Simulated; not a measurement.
## The false plateau in GW convergence: TiO2 (P2_1/c)

Aim: vary empty bands and screening cutoff apart and together in G0W0 on TiO2 (P2_1/c).

Main program and level: unnamed code; G0W0 on LDA, plane waves, PAW; PAW set soft_1.

## 1. The starting structure

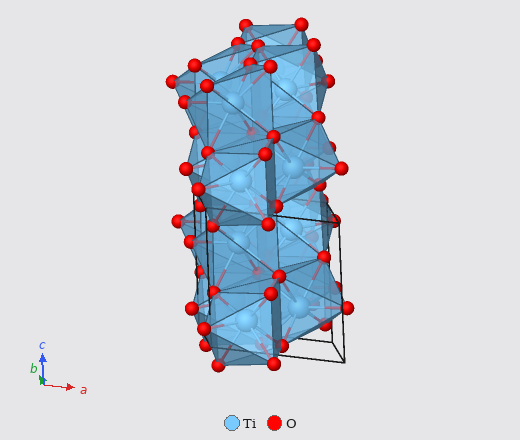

The cell as given, slightly off an axis (titanium blue, oxygen red). 1×2×2 cells are drawn. Some periodic images of atoms are drawn too.

The cell and positions are those that the Materials Project relaxed with its own functionals (PBE, PBE+U or r2SCAN), kept fixed. This is not the form that TiO2 usually takes at ambient conditions.

## 2. 93 empty bands, screening to 50 eV

G0W0 replaces the xc potential by the self-energy, built once from these orbitals. Only a window of levels is corrected, while the sums run over the empty bands that the input names. This step takes PAW set soft_1 files.

The input, input.yaml:

```yaml
crystal:
  lattice:
    - [4.8126997814, 0.0, 0.0]
    - [0.0, 4.87188446, 0.0]
    - [-0.8628854487, 0.0, 4.9665942755]
  atoms:
    - { symbol: Ti, position: [0.27743526, 0.44719164, 0.71314827] }
    - { symbol: Ti, position: [0.72256474, 0.94719164, 0.78685173] }
    - { symbol: Ti, position: [0.72256474, 0.55280836, 0.28685173] }
    - { symbol: Ti, position: [0.27743526, 0.05280836, 0.21314827] }
    - { symbol: O, position: [0.44536099, 0.74236826, 0.96677186] }
    - { symbol: O, position: [0.55463901, 0.24236826, 0.53322814] }
    - { symbol: O, position: [0.55463901, 0.25763174, 0.03322814] }
    - { symbol: O, position: [0.44536099, 0.75763174, 0.46677186] }
    - { symbol: O, position: [0.06383822, 0.32303448, 0.35155674] }
    - { symbol: O, position: [0.93616178, 0.82303448, 0.14844326] }
    - { symbol: O, position: [0.93616178, 0.67696552, 0.64844326] }
    - { symbol: O, position: [0.06383822, 0.17696552, 0.85155674] }
kpoints:
  mp_grid: { grid: [2, 2, 2] }
hamiltonian:
  xc: lda
  pseudopotentials: { kind: paw, paw: { folder: soft_1 }, xc_functional: pbe }
scf:
  occupations: { method: fixed }
gw:
  n_empty_bands: 93
  ecut_chi: 50
  qp_bands: [v4, c4]
  qp_kpoints: band_edges
  screening: { model: contour_deformation }
```

Command:

```
$ dft run input.yaml --threads 2 --pin off --max-ram 92160MiB --backend cuda --events-out ev --progress --plain --runs-dir out --devices 1 --max-vram 13GiB
```

Numbers of over 12 decimals in the logs are rounded to 6 here.

What it wrote:

```text
GPUs: using 1 of 1 available (devices: 1).
Engine: dft, x86_64-unknown-linux-gnu
Pseudopotentials: kind: paw
Pseudopotential: Ti, paw, valence charge 12, recommended cutoff 420 eV (normal), soft_1/Ti.paw
Pseudopotential: O, paw, valence charge 6, recommended cutoff 420 eV (normal), soft_1/O.paw
Functional definition: SPW92
  exchange = slater_x
  correlation = pw_c
device memory: the entry about to start is reckoned to put 1.7 GiB on a device that reports 43.3 GiB free (of which the cap on the GPU budget leaves the run 13.0 GiB)
GPU FFT provider: cuFFT
GPU libraries: cuBLAS 13.8.2, cuFFT 12.4.0, cuSOLVER 12.3.4
Crystal: 12 atoms, lattice volume = 116.451 Å³
Basis set: ecut = 420 eV, 2283 PW (Γ)
Bands: 60, of which v1, the nominal top of the filled ones, is band 48 counted from 1 (47 counted from 0)
Symmetry: 4 space group operations
Space group: P21/c (ITA 14), of the structure as read, at distance tolerance 4.9e-5 Å
k-points: 8
Non-local potential: Ti, projectors of the file, l = 0: 3, l = 1: 2, l = 2: 3, l = 3: 1
Non-local potential: O, projectors of the file, l = 0: 2, l = 1: 2, l = 2: 1
PAW form: soft (Blöchl's): semilocal exchange-correlation on the pseudo side does not see the compensation charge
PAW frozen core: Ti, regenerated for the run's functional, and the local potential with it (the file was generated under x = pbe(κ = 0.804, μ = 0.219515), c = pbe(β = 0.066725))
PAW frozen core: O, regenerated for the run's functional, and the local potential with it (the file was generated under x = pbe(κ = 0.804, μ = 0.219515), c = pbe(β = 0.066725))
PAW one-centre angular grid: Ti, 590 points (default); XC on 64 Gauss nodes
PAW one-centre angular grid: O, 110 points (default); XC on 64 Gauss nodes
Initial density: superposition of atomic densities (chi_scale 0.1, normalization cell, long waves kept (reshape's long-wave potential 0.02 eV rms))
Initial wavefunctions: pseudopotential atomic-orbital guess
GPU buffer pool allocated for 46656 grid points (all kernels)
GPU transforms: local potential and band sums: pruned to the plane-wave sphere, on 36×36×36
Functional: x = slater, c = lda
SCF iter   1: F=—  HF=-14261.187107 eV  |F-HF|=—  |Δ(HF+E_count)|=         —  Δρ=5.13e-2  dr2=2.76e0  ethr=3.10e-3  ⟨swp⟩=3.5  Hψ=1400  notcnv=0  defer=46
preconditioner: auto → Resta (q_TF=auto, 2.642 Å⁻¹)  ε∞=8.8  [insulator: Δε(μ)=2.172 eV  Ē_g=9.838 eV  n_scr=30 (ndim 8)  ℏωp=27.5 eV  f_vac=0.000  ε∞_Penn≈8.8]
SCF iter   2: F=—  HF=-14261.006188 eV  |F-HF|=—  |Δ(HF+E_count)|=   1.81e-1  Δρ=3.10e-2  dr2=9.69e-1  ethr=2.87e-3  ⟨swp⟩=2.0  Hψ=581  notcnv=0  defer=67
SCF iter   3: F=—  HF=-14260.935726 eV  |F-HF|=—  |Δ(HF+E_count)|=   7.05e-2  Δρ=2.56e-2  dr2=7.94e-1  ethr=1.01e-3  ⟨swp⟩=2.0  Hψ=660  notcnv=0  defer=68
SCF iter   4: F=—  HF=-14260.787078 eV  |F-HF|=—  |Δ(HF+E_count)|=   1.49e-1  Δρ=4.84e-3  dr2=2.86e-2  ethr=8.27e-4  ⟨swp⟩=2.1  Hψ=697  notcnv=0  defer=60
SCF iter   5: F=—  HF=-14260.788637 eV  |F-HF|=—  |Δ(HF+E_count)|=   1.56e-3  Δρ=1.76e-3  dr2=3.84e-3  ethr=2.98e-5  ⟨swp⟩=2.9  Hψ=689  notcnv=0  defer=80
SCF iter   6: F=—  HF=-14260.788718 eV  |F-HF|=—  |Δ(HF+E_count)|=   8.15e-5  Δρ=9.65e-4  dr2=1.03e-3  ethr=4.00e-6  ⟨swp⟩=2.0  Hψ=704  notcnv=0  defer=80
SCF iter   7: F=—  HF=-14260.788568 eV  |F-HF|=—  |Δ(HF+E_count)|=   1.50e-4  Δρ=3.06e-4  dr2=9.09e-5  ethr=1.07e-6  ⟨swp⟩=2.0  Hψ=635  notcnv=0  defer=49
SCF iter   8: F=—  HF=-14260.788567 eV  |F-HF|=—  |Δ(HF+E_count)|=   6.49e-7  Δρ=4.52e-5  dr2=2.71e-6  ethr=9.47e-8  ⟨swp⟩=2.0  Hψ=672  notcnv=0  defer=45
SCF iter   9: F=—  HF=-14260.788567 eV  |F-HF|=—  |Δ(HF+E_count)|=   9.01e-8  Δρ=1.41e-5  dr2=2.29e-7  ethr=2.82e-9  ⟨swp⟩=2.8  Hψ=796  notcnv=0  defer=45
SCF iter  10: F=-14260.788567 eV  HF=-14260.788567 eV  |F-HF|=1.90e-9  |Δ(HF+E_count)|=   2.54e-8  Δρ=3.14e-6  dr2=1.26e-8  ethr=1.04e-10  ⟨swp⟩=9.4  Hψ=1493  notcnv=0
[...]
k-point 2: bands = [... 44 lower, 8.8575, 8.8575, 9.4315, 9.4315, 12.5581, 12.5581, 12.9204, 12.9204, ... 8 higher]
  k-point 7: bands = [... 44 lower, 8.6091, 8.6091, 8.8761, 8.8761, 12.2740, 12.2740, 12.6294, 12.6294, ... 8 higher]
--- G₀W₀: contour deformation, 6 samples at zero and on the imaginary axis and 1 off it, 8 q-points, 93 empty bands' worth ---
  eigenvalues of the whole cell's RPA ε∞ on this k-mesh (on a slab, of 1 + 4πα/V) = 7.2474, 8.3125, 8.3180; static W/v taken at q = 0 is 0.125588
  bands read: the sum over 141 bands ends inside a degenerate multiplet in 6 slots, whose members it reads at an even weight; the widest, k=1: bands 141 to 142 (counted from 1) at 1/2 each
  gw.qp_kpoints: band_edges: 8 of 8 stored k-points solved, in 1 pass; an edge of the gap read off the rows below is read off those points alone
  `?` marks the rows in doubt; gw_qp.tsv's column doubts and the gw_qp event give each row's grounds
    ik  band        ε_KS         Σx   Σc(E_QP)       V_xc       Z   E_QP_lin       E_QP  E_QP is
     0    45      9.1349   -25.6124     4.6846   -21.3142  0.7278     9.5187     9.5213  root
     0    46      9.2435   -25.7520     4.5774   -21.6246  0.7292     9.6901     9.6934  root
     0    47      9.7987   -25.8478     4.9694   -21.2059  0.7222    10.1243    10.1262  root
     0    48      9.8028   -26.4827     4.9543   -21.9103  0.7337    10.1823    10.1847  root
     0    49     12.1628   -13.1165    -7.0351   -22.2213  0.7229    14.3944    14.2326  root ?
     0    50     12.2652   -13.3606    -6.4358   -21.7786  0.7282    14.3782    14.2475  root ?
     0    51     12.6416   -13.3192    -7.3564   -22.7333  0.7107    14.8729    14.6993  root ?
     0    52     12.7515   -13.7742    -7.1577   -22.9758  0.7088    14.9630    14.7954  root ?
     1    45      8.7151   -25.2637     4.8864   -20.7095  0.7181     9.0451     9.0474  root
     1    46      8.7151   -25.2637     4.8864   -20.7095  0.7181     9.0451     9.0474  root
     1    47      9.3900   -25.9045     4.9155   -21.3254  0.7277     9.7243     9.7263  root
     1    48      9.3900   -25.9045     4.9155   -21.3254  0.7277     9.7243     9.7263  root
     1    49     12.3760   -13.4793    -7.0418   -22.5762  0.7170    14.5953    14.4310  root ?
     1    50     12.3760   -13.4793    -7.0418   -22.5762  0.7170    14.5953    14.4310  root ?
     1    51     12.5926   -14.1962    -6.3077   -22.4709  0.7207    14.6912    14.5596  root ?
     1    52     12.5926   -14.1962    -6.3077   -22.4709  0.7207    14.6912    14.5596  root ?
     2    45      8.8575   -25.4033     4.6874   -21.1186  0.7196     9.2571     9.2602  root
     2    46      8.8575   -25.4033     4.6874   -21.1186  0.7196     9.2571     9.2602  root
     2    47      9.4315   -26.2607     4.9673   -21.6661  0.7288     9.8018     9.8042  root
     2    48      9.4315   -26.2607     4.9673   -21.6661  0.7288     9.8018     9.8042  root
     2    49     12.5581   -13.4740    -6.9018   -22.3835  0.7162    14.7172    14.5659  root ?
     2    50     12.5581   -13.4740    -6.9018   -22.3835  0.7162    14.7172    14.5659  root ?
     2    51     12.9204   -13.9997    -6.9899   -23.0271  0.7121    15.1191    14.9576  root ?
     2    52     12.9204   -13.9997    -6.9899   -23.0271  0.7121    15.1191    14.9576  root ?
     3    45      8.6781   -25.2361     5.0371   -20.4746  0.7123     8.9520     8.9537  root
     3    46      8.6781   -25.2361     5.0371   -20.4746  0.7123     8.9520     8.9537  root
[...]
3    49     12.4077   -13.6469    -6.8187   -22.5074  0.7200    14.6080    14.4494  root ?
     3    50     12.4077   -13.6469    -6.8187   -22.5074  0.7200    14.6080    14.4494  root ?
[...]
6    48      9.0528   -25.7193     4.8878   -21.1848  0.7225     9.4037     9.4061  root
[...]
6    52     12.6927   -14.5249    -5.9418   -22.3659  0.7195    14.7104    14.5919  root ?
     7    45      8.6091   -25.5117     4.8643   -20.9771  0.7247     8.9368     8.9389  root
     7    46      8.6091   -25.5117     4.8643   -20.9771  0.7247     8.9368     8.9389  root
     7    47      8.8761   -25.6588     4.9169   -21.0762  0.7234     9.2083     9.2104  root
     7    48      8.8761   -25.6588     4.9169   -21.0762  0.7234     9.2083     9.2104  root
     7    49     12.2740   -13.5400    -6.3653   -21.8673  0.7258    14.3668    14.2360  root ?
     7    50     12.2740   -13.5400    -6.3653   -21.8673  0.7258    14.3668    14.2360  root ?
     7    51     12.6294   -13.7190    -6.8781   -22.6343  0.7169    14.8243    14.6666  root ?
     7    52     12.6294   -13.7190    -6.8781   -22.6343  0.7169    14.8243    14.6666  root ?
[key lines of the parts left out:]
SCF converged after 10 iterations
Free energy (F): -14260.788567 eV
Fermi energy:    9.802757 eV
```

Wall time 9.1 s (1 × NVIDIA H100 80GB HBM3 (shared by 6 runs) with 2 threads of AMD EPYC 7R13 (Zen 3), shared host); peak memory 1.1 GiB; 14 s of CPU time.

In the SCF lines HF is the Harris–Foulkes energy and dr2 the Hartree energy of the density residual, in eV; the loop may stop once dr2 is under the threshold and the program's other checks hold. Hψ counts applications of the Hamiltonian.

This step gave:

```
bands summed                                 : 141
RPA ε∞ on this mesh (eigenvalues)            : 7.247, 8.312, 8.318
plane waves in the screening matrix          : 91
q-points in the mesh                         : 8
G0W0 gap on the mesh                         : 3.812 eV
k of the valence top                         : 0, 0, 0
k of the conduction bottom                   : -0.5, 0, 0
starting gap on the mesh                     : 2.206 eV
Z at the valence top                         : 0.7337
Z at the conduction bottom                   : 0.7298
least direct G0W0 gap on the computed points : 3.943 eV
```

The gap on the mesh goes from 2.21 eV to 3.81 eV, a correction of +1.61 eV. The program marks an edge row as in doubt. Between the two edge states, bare exchange in place of the xc potential would open the gap by 13.00 eV, and correlation takes back 11.40 eV.

## 3. 485 empty bands, screening to 50 eV

input.yaml: that of step 2 with these lines changed.

```diff
@@ -26,3 +26,3 @@
 gw:
-  n_empty_bands: 93
+  n_empty_bands: 485
   ecut_chi: 50
```

What it wrote:

```text
GPUs: using 1 of 1 available (devices: 1).
[...]
GPU FFT provider: cuFFT
GPU libraries: cuBLAS 13.8.2, cuFFT 12.4.0, cuSOLVER 12.3.4
Crystal: 12 atoms, lattice volume = 116.451 Å³
Basis set: ecut = 420 eV, 2283 PW (Γ)
Bands: 60, of which v1, the nominal top of the filled ones, is band 48 counted from 1 (47 counted from 0)
Symmetry: 4 space group operations
[...]
k-points: 8
[...]
1    46      8.7151   -25.2637     4.6223   -20.7095  0.7195     8.7832     8.7834  root
[...]
7    49     12.2740   -13.5400    -6.6787   -21.8673  0.7273    13.9965    13.9226  root
     7    50     12.2740   -13.5400    -6.6787   -21.8673  0.7273    13.9965    13.9226  root
     7    51     12.6294   -13.7190    -7.1851   -22.6343  0.7185    14.4520    14.3596  root
     7    52     12.6294   -13.7190    -7.1851   -22.6343  0.7185    14.4520    14.3596  root
[key lines of the parts left out:]
SCF converged after 10 iterations
Free energy (F): -14260.788567 eV
Fermi energy:    9.802757 eV
```

Wall time 15 s (1 × NVIDIA H100 80GB HBM3 (shared by 6 runs) with 2 threads); peak memory 1.3 GiB; 22 s of CPU time.

Numbers from this step:

```yaml
bands_summed: 533
rpa_eps_infinity_on_this_mesh_eigenvalues: 7.268, 8.337, 8.344
plane_waves_in_the_screening_matrix: 91
g0w0_gap_on_the_mesh: 3.775 eV
k_of_the_valence_top: 0, 0, 0
k_of_the_conduction_bottom: -0.5, 0, 0
starting_gap_on_the_mesh: 2.206 eV
least_direct_g0w0_gap_on_the_computed_points: 3.891 eV
```

Against the run with 2×2×2 mesh, 93 empty bands, screening to 50 eV, PAW set soft_1 files, the gap moves by −0.04 eV.

## 4. 264 empty bands, screening to 100 eV

Another rung: the empty bands reach about as high as the screening cutoff, so the two stay in balance.

input.yaml: that of step 3 with these lines changed.

```diff
@@ -26,4 +26,4 @@
 gw:
-  n_empty_bands: 485
-  ecut_chi: 50
+  n_empty_bands: 264
+  ecut_chi: 100
   qp_bands: [v4, c4]
```

What it wrote:

```text
GPUs: using 1 of 1 available (devices: 1).
[...]
GPU FFT provider: cuFFT
GPU libraries: cuBLAS 13.8.2, cuFFT 12.4.0, cuSOLVER 12.3.4
Crystal: 12 atoms, lattice volume = 116.451 Å³
Basis set: ecut = 420 eV, 2283 PW (Γ)
Bands: 60, of which v1, the nominal top of the filled ones, is band 48 counted from 1 (47 counted from 0)
Symmetry: 4 space group operations
[...]
k-points: 8
[...]
0    52     12.7515   -13.7742    -7.6035   -22.9758  0.7021    14.4347    14.3496  root
[...]
7    49     12.2740   -13.5400    -6.7936   -21.8673  0.7194    13.8709    13.8077  root
     7    50     12.2740   -13.5400    -6.7936   -21.8673  0.7194    13.8709    13.8077  root
     7    51     12.6294   -13.7190    -7.3164   -22.6343  0.7104    14.3058    14.2282  root
     7    52     12.6294   -13.7190    -7.3164   -22.6343  0.7104    14.3058    14.2282  root
[key lines of the parts left out:]
SCF converged after 10 iterations
Free energy (F): -14260.788567 eV
Fermi energy:    9.802757 eV
```

It took 9.8 s on 1 × NVIDIA H100 80GB HBM3 (shared by 6 runs) with 2 threads; peak memory 1.2 GiB.

The G0W0 gap on the mesh is 3.637 eV.

## 5. 1374 empty bands, screening to 100 eV

input.yaml: that of step 4 with these lines changed.

```diff
@@ -26,3 +26,3 @@
 gw:
-  n_empty_bands: 264
+  n_empty_bands: 1374
   ecut_chi: 100
```

What it wrote:

```text
GPUs: using 1 of 1 available (devices: 1).
[...]
GPU FFT provider: cuFFT
GPU libraries: cuBLAS 13.8.2, cuFFT 12.4.0, cuSOLVER 12.3.4
Crystal: 12 atoms, lattice volume = 116.451 Å³
Basis set: ecut = 420 eV, 2283 PW (Γ)
Bands: 60, of which v1, the nominal top of the filled ones, is band 48 counted from 1 (47 counted from 0)
Symmetry: 4 space group operations
[...]
k-points: 8
[...]
0    52     12.7515   -13.7742    -7.8128   -22.9758  0.7021    14.2002    14.1403  root
[...]
7    49     12.2740   -13.5400    -7.0021   -21.8673  0.7193    13.6429    13.5993  root
     7    50     12.2740   -13.5400    -7.0021   -21.8673  0.7193    13.6429    13.5993  root
     7    51     12.6294   -13.7190    -7.5263   -22.6343  0.7104    14.0721    14.0184  root
     7    52     12.6294   -13.7190    -7.5263   -22.6343  0.7104    14.0721    14.0184  root
[key lines of the parts left out:]
SCF converged after 10 iterations
Free energy (F): -14260.788567 eV
Fermi energy:    9.802757 eV
```

Run time: 66 s. Hardware: 1 × NVIDIA H100 80GB HBM3 (shared by 6 runs) with 2 threads; peak memory 2.3 GiB.

The G0W0 gap on the mesh is 3.613 eV.

## 6. 93 empty bands, screening to 150 eV

input.yaml: that of step 5 with these lines changed.

```diff
@@ -26,4 +26,4 @@
 gw:
-  n_empty_bands: 1374
-  ecut_chi: 100
+  n_empty_bands: 93
+  ecut_chi: 150
   qp_bands: [v4, c4]
```

What it wrote:

```text
GPUs: using 1 of 1 available (devices: 1).
[...]
GPU FFT provider: cuFFT
GPU libraries: cuBLAS 13.8.2, cuFFT 12.4.0, cuSOLVER 12.3.4
Crystal: 12 atoms, lattice volume = 116.451 Å³
Basis set: ecut = 420 eV, 2283 PW (Γ)
Bands: 60, of which v1, the nominal top of the filled ones, is band 48 counted from 1 (47 counted from 0)
Symmetry: 4 space group operations
[...]
k-points: 8
[...]
7    48      8.8761   -25.6588     5.0333   -21.0762  0.7113     9.3228     9.3268  root
     7    49     12.2740   -13.5400    -6.3981   -21.8673  0.7155    14.3322    14.2033  root ?
     7    50     12.2740   -13.5400    -6.3981   -21.8673  0.7155    14.3322    14.2033  root ?
     7    51     12.6294   -13.7190    -6.9264   -22.6343  0.7063    14.7698    14.6182  root ?
     7    52     12.6294   -13.7190    -6.9264   -22.6343  0.7063    14.7698    14.6182  root ?
[key lines of the parts left out:]
SCF converged after 10 iterations
Free energy (F): -14260.788567 eV
Fermi energy:    9.802757 eV
```

Elapsed: 13 s, on 1 × NVIDIA H100 80GB HBM3 (shared by 6 runs) with 2 threads; peak memory 1.3 GiB; 18 s of CPU time.

The G0W0 gap on the mesh is 3.663 eV.

## 7. 485 empty bands, screening to 150 eV

input.yaml: that of step 6 with these lines changed.

```diff
@@ -26,3 +26,3 @@
 gw:
-  n_empty_bands: 93
+  n_empty_bands: 485
   ecut_chi: 150
```

What it wrote:

```text
GPUs: using 1 of 1 available (devices: 1).
[...]
GPU FFT provider: cuFFT
GPU libraries: cuBLAS 13.8.2, cuFFT 12.4.0, cuSOLVER 12.3.4
Crystal: 12 atoms, lattice volume = 116.451 Å³
Basis set: ecut = 420 eV, 2283 PW (Γ)
Bands: 60, of which v1, the nominal top of the filled ones, is band 48 counted from 1 (47 counted from 0)
Symmetry: 4 space group operations
[...]
k-points: 8
[...]
0    52     12.7515   -13.7742    -7.7969   -22.9758  0.6990    14.2193    14.1562  root
[...]
7    49     12.2740   -13.5400    -6.9813   -21.8673  0.7165    13.6660    13.6200  root
     7    50     12.2740   -13.5400    -6.9813   -21.8673  0.7165    13.6660    13.6200  root
     7    51     12.6294   -13.7190    -7.5088   -22.6343  0.7075    14.0921    14.0358  root
     7    52     12.6294   -13.7190    -7.5088   -22.6343  0.7075    14.0921    14.0358  root
[key lines of the parts left out:]
SCF converged after 10 iterations
Free energy (F): -14260.788567 eV
Fermi energy:    9.802757 eV
```

It took 22 s on 1 × NVIDIA H100 80GB HBM3 (shared by 6 runs) with 2 threads; peak memory 1.5 GiB.

The G0W0 gap on the mesh is 3.668 eV.

[end of part 1 of 2]

[Paths, hosts, dates, memory and timing lines, banners, echoed tables and standing remarks are left out of the program output.]

[Logs are printed without paths, hosts, clocks, repeated set-up lines and the standing remarks that a program may print on its own settings, such as how far it seeks lower states.]

[Runs of the session that timed out or met a known fault of the program may be left out.]

[Cells called generated may have been cut or substituted from an entry of the Crystallography Open Database or the Materials Project.]

[Hosts, paths, dates, database ids (printed as entryN), source tags and the programs' standing remarks are cut or masked in the printed files.]
